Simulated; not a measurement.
# Band structure of H-CC-F chair monolayer

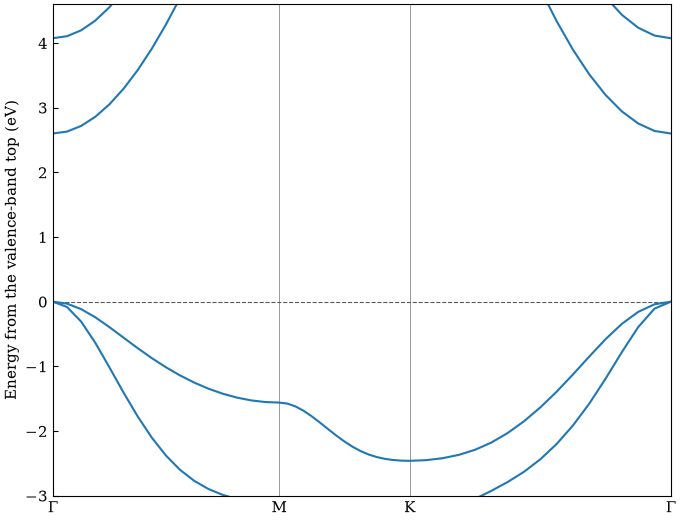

H-CC-F chair monolayer, with a = 2.566 Å in the plane. The bands below were taken from a PBE calculation by the program (a plane-wave cutoff of 420 eV and 24 × 24 × 1 k-points). Zero is the top of the valence band.

Both band edges lie at Γ on this path. The smallest gap on the path, 2.60 eV, is a vertical one to within 0.01 eV. Gaps from PBE tend to fall short of measured ones, often by a third or more.

```
point  highest filled (eV)  lowest empty (eV)  difference (eV)
    Γ                 0.00               2.60             2.60
    M                −1.56               6.32             7.88
    K                −2.46               8.07            10.53
```

Some of these levels lie outside the frame of the plot.

Cost of the run (SCF, bands and DOS, PBE-D3(BJ), HC2F, 4 atoms, k-mesh 24×24×1, cutoff 420 eV): 12 s of wall time on 2 threads of Arm Neoverse V1, shared host.
